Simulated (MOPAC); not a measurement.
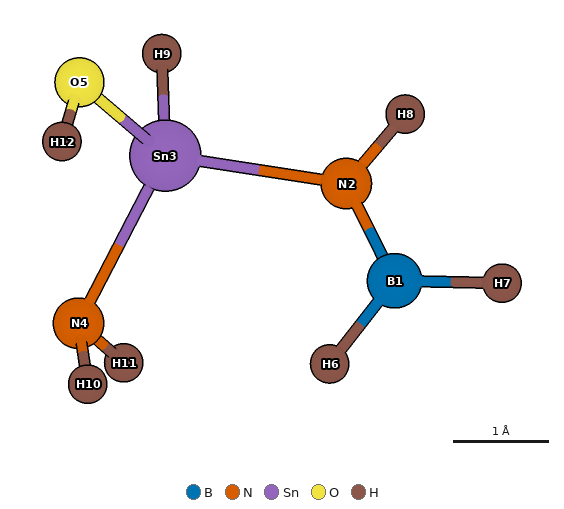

The structure (ball-and-stick view, seen at a tilt; atoms are numbered from 1 in the order of the input). Sticks mark near contacts. Bond lengths as drawn: B–H 1.17 Å, B–N 1.37 Å, H–N 1.00 Å, H–O 0.94 Å, H–Sn 1.59 Å, N–Sn 2.02 to 2.04 Å and O–Sn 1.97 Å.

## SnBN2H7O (charge +1): single-point calculation

- system: SnBN2H7O, charge +1, multiplicity 2
- method: MNDO, unrestricted (MOPAC 23.2.5)

The geometry was optimised with MNDO.

The input (run.mop):
```
MNDO DOUBLET CHARGE=1 DISP 1SCF AUX(PRECISION=9) THREADS=1


B     -1.893611 +1    -0.410187 +1    -0.514169 +1
N     -1.022401 +1    -0.571050 +1     0.532963 +1
Sn     0.902090 +1     0.013163 +1     0.659953 +1
N      1.861822 +1    -0.209350 +1    -1.125202 +1
O      0.818918 +1     1.941431 +1     1.076567 +1
H     -1.547525 +1     0.087594 +1    -1.512472 +1
H     -3.001264 +1    -0.776230 +1    -0.434765 +1
H     -1.367622 +1    -0.990181 +1     1.369035 +1
H      1.609572 +1    -0.731318 +1     1.875592 +1
H      1.344337 +1     0.247116 +1    -1.850348 +1
H      1.877516 +1    -1.182195 +1    -1.361937 +1
H      0.585706 +1     2.476595 +1     0.345165 +1
```

Hardware: 1 thread of Intel Xeon (Granite Rapids), 128 GiB of memory available, shared host.

Launched with:
```bash
mopac run.mop
```

Log:
```
MOPAC v23.2.5
MNDO CALCULATION RESULTS

 *  MNDO       - The MNDO Hamiltonian to be used
 *  DOUBLET    - SPIN STATE DEFINED AS A DOUBLET
 *
 *
 *
 *                 CHARGE ON SYSTEM = +1
 *
 *
 *
 *  1SCF       - DO 1 SCF AND THEN STOP
 *  THREADS=1  - MULTI-THREADING NOT USED
 *  AUX        - OUTPUT AUXILIARY INFORMATION
 *  DISP       - PRINT DISPERSION AND HYDROGEN BOND ENERGIES
MNDO DOUBLET CHARGE=1 DISP 1SCF AUX(PRECISION=9) THREADS=1

   ATOM   CHEMICAL          X               Y               Z
  NUMBER   SYMBOL      (ANGSTROMS)     (ANGSTROMS)     (ANGSTROMS)

     1       B         -1.89361100  *  -0.41018700  *  -0.51416900  *
     2       N         -1.02240100  *  -0.57105000  *   0.53296300  *
     3      Sn          0.90209000  *   0.01316300  *   0.65995300  *
     4       N          1.86182200  *  -0.20935000  *  -1.12520200  *
     5       O          0.81891800  *   1.94143100  *   1.07656700  *
     6       H         -1.54752500  *   0.08759400  *  -1.51247200  *
     7       H         -3.00126400  *  -0.77623000  *  -0.43476500  *
     8       H         -1.36762200  *  -0.99018100  *   1.36903500  *
     9       H          1.60957200  *  -0.73131800  *   1.87559200  *
    10       H          1.34433700  *   0.24711600  *  -1.85034800  *
    11       H          1.87751600  *  -1.18219500  *  -1.36193700  *
    12       H          0.58570600  *   2.47659500  *   0.34516500  *

          CARTESIAN COORDINATES

    NO.       ATOM           X           Y           Z

     1         B         -1.8936     -0.4102     -0.5142
     2         N         -1.0224     -0.5711      0.5330
     3        Sn          0.9021      0.0132      0.6600
     4         N          1.8618     -0.2094     -1.1252
     5         O          0.8189      1.9414      1.0766
     6         H         -1.5475      0.0876     -1.5125
     7         H         -3.0013     -0.7762     -0.4348
     8         H         -1.3676     -0.9902      1.3690
     9         H          1.6096     -0.7313      1.8756
    10         H          1.3443      0.2471     -1.8503
    11         H          1.8775     -1.1822     -1.3619
    12         H          0.5857      2.4766      0.3452

           Empirical Formula: H7 N2 O B Sn  =    12 atoms

      MOLECULAR POINT GROUP   :   C1

 DOUBLET STATE CALCULATION

          UHF CALCULATION, NO. OF ALPHA ELECTRONS =   15
                           NO. OF BETA  ELECTRONS =   14

 -------------------------------------------------------------------------------
 MNDO DOUBLET CHARGE=1 DISP 1SCF AUX(PRECISION=9) THREADS=1

     1SCF WAS SPECIFIED, SO BFGS WAS NOT USED
     SCF FIELD WAS ACHIEVED

                              MNDO CALCULATION

          FINAL HEAT OF FORMATION =        198.07252 KCAL/MOL =     828.73541 KJ/MOL

          TOTAL ENERGY            =     -22867.05964 KCAL/MOL = ELECTRONIC ENERGY + CORE-CORE REPULSION
          ENERGY OF ATOMS         =      23065.13216 KCAL/MOL
                              SUM =        198.07252 KCAL/MOL
          DISPERSION ENERGY       =          0.00000 KCAL/MOL
                              SUM =        198.07252 KCAL/MOL = FINAL HEAT OF FORMATION

          TOTAL ENERGY            =       -991.60956 EV
          ELECTRONIC ENERGY       =      -2997.77437 EV
          CORE-CORE REPULSION     =       2006.16481 EV
          COSMO AREA              =        137.95 SQUARE ANGSTROMS
          COSMO VOLUME            =        131.74 CUBIC ANGSTROMS

          IONIZATION POTENTIAL    =         15.800247 EV
          ALPHA SOMO LUMO (EV)    =        -15.850 -7.559
          BETA  SOMO LUMO (EV)    =        -15.800 -9.042
          NO. OF ALPHA ELECTRONS  =         15
          NO. OF BETA  ELECTRONS  =         14
          MOLECULAR WEIGHT        =        180.5681         POINT GROUP:  C1

          MOLECULAR DIMENSIONS (Angstroms)

            Atom       Atom       Distance
            H     9    H     7     5.15748
            H    10    H     8     4.27361
            H    11    H    12     4.11261

          SCF CALCULATIONS        =          1

          WALL-CLOCK TIME         =      0.008 SECONDS
          COMPUTATION TIME        =      0.008 SECONDS

   ATOM   CHEMICAL          X               Y               Z
  NUMBER   SYMBOL      (ANGSTROMS)     (ANGSTROMS)     (ANGSTROMS)

     1       B         -1.89361100  *  -0.41018700  *  -0.51416900  *
     2       N         -1.02240100  *  -0.57105000  *   0.53296300  *
     3      Sn          0.90209000  *   0.01316300  *   0.65995300  *
     4       N          1.86182200  *  -0.20935000  *  -1.12520200  *
     5       O          0.81891800  *   1.94143100  *   1.07656700  *
     6       H         -1.54752500  *   0.08759400  *  -1.51247200  *
     7       H         -3.00126400  *  -0.77623000  *  -0.43476500  *
     8       H         -1.36762200  *  -0.99018100  *   1.36903500  *
     9       H          1.60957200  *  -0.73131800  *   1.87559200  *
    10       H          1.34433700  *   0.24711600  *  -1.85034800  *
    11       H          1.87751600  *  -1.18219500  *  -1.36193700  *
    12       H          0.58570600  *   2.47659500  *   0.34516500  *

                             CARTESIAN COORDINATES

   1    B       -1.893611000    -0.410187000    -0.514169000
   2    N       -1.022401000    -0.571050000     0.532963000
   3   Sn        0.902090000     0.013163000     0.659953000
   4    N        1.861822000    -0.209350000    -1.125202000
   5    O        0.818918000     1.941431000     1.076567000
   6    H       -1.547525000     0.087594000    -1.512472000
   7    H       -3.001264000    -0.776230000    -0.434765000
   8    H       -1.367622000    -0.990181000     1.369035000
   9    H        1.609572000    -0.731318000     1.875592000
  10    H        1.344337000     0.247116000    -1.850348000
  11    H        1.877516000    -1.182195000    -1.361937000
  12    H        0.585706000     2.476595000     0.345165000

           Empirical Formula: H7 N2 O B Sn  =    12 atoms

      MOLECULAR POINT GROUP   :   C1

          ALPHA EIGENVALUES
 -43.71303 -41.41721 -38.73366 -25.90883 -25.24076 -24.78000 -22.56144 -22.34796
 -20.93760 -19.99093 -18.65899 -17.80589 -16.98895 -16.38240 -15.84980  -7.55858
  -4.06562  -3.27032  -2.92276  -2.71388  -2.01201  -1.46900  -0.92313   0.72090
   1.82820   2.93142   3.51940

           BETA EIGENVALUES
 -43.71403 -39.31969 -38.44494 -25.78765 -24.78221 -24.63176 -22.28109 -21.45224
 -20.06826 -18.63491 -17.76548 -16.93672 -16.28318 -15.80025  -9.04164  -6.82286
  -3.81405  -3.08689  -2.97546  -2.25053  -1.60571  -1.42480  -0.88631   0.77019
   1.82928   2.96047   3.56370

              NET ATOMIC CHARGES AND DIPOLE CONTRIBUTIONS

  ATOM NO.   TYPE          CHARGE      No. of ELECS.   s-Pop       p-Pop
    1          B           0.046490        2.9535     1.20232     1.75119
    2          N          -0.342759        5.3428     1.47713     3.86562
    3         Sn           0.734051        3.2659     1.42868     1.83727
    4          N           0.044615        4.9554     1.59698     3.35840
    5          O          -0.337719        6.3377     1.83057     4.50715
    6          H          -0.050310        1.0503     1.05031
    7          H           0.023620        0.9764     0.97638
    8          H           0.204662        0.7953     0.79534
    9          H           0.097505        0.9025     0.90250
   10          H           0.189881        0.8101     0.81012
   11          H           0.189858        0.8101     0.81014
   12          H           0.200106        0.7999     0.79989
 DIPOLE           X         Y         Z       TOTAL
 POINT-CHG.     3.504    -2.632    -2.841     5.223
 HYBRID        -0.243     0.121    -1.530     1.554
 SUM            3.261    -2.512    -4.372     6.005

          ATOMIC ORBITAL ELECTRON POPULATIONS

     Atom    s        px        py        pz
    1  B   1.20232   0.71976   0.37726   0.65417
    2  N   1.47713   1.08359   1.57839   1.20364
    3 Sn   1.42868   0.62373   0.65905   0.55449
    4  N   1.59698   0.93845   1.13014   1.28982
    5  O   1.83057   1.91254   1.18883   1.40579
    6  H   1.05031
    7  H   0.97638
    8  H   0.79534
    9  H   0.90250
   10  H   0.81012
   11  H   0.81014
   12  H   0.79989

                    (SZ)    =    0.500000
                    (S**2)  =    0.765821

          ATOMIC ORBITAL SPIN POPULATIONS

    Atom   Total    s     px     py     pz
         Atomic
    1  B -0.0042 -0.002 -0.000 -0.001 -0.001
    2  N  0.0896  0.010  0.075 -0.000  0.005
    3 Sn -0.0316 -0.007 -0.012 -0.001 -0.012
    4  N  1.0183  0.082  0.766  0.111  0.060
    5  O -0.0052  0.001  0.002 -0.008 -0.001
    6  H  0.0013  0.001
    7  H  0.0147  0.015
    8  H  0.0062  0.006
    9  H -0.0361 -0.036
   10  H -0.0262 -0.026
   11  H -0.0274 -0.027
   12  H  0.0007  0.001

 *                    *
 * JOB ENDED NORMALLY *
 *                    *

 TOTAL JOB TIME:             0.02 SECONDS

 == MOPAC DONE ==
```

Results in brief:

- outcome: converged
- total energy: −36.440979 hartree
- dispersion energy: 0.000000 hartree
- heat of formation: 198.07 kcal/mol
- basis functions: 27
- ⟨S²⟩: 0.766
- peak memory: 0.094 GiB

Notes:

MOPAC's energies along a path are heats of formation.
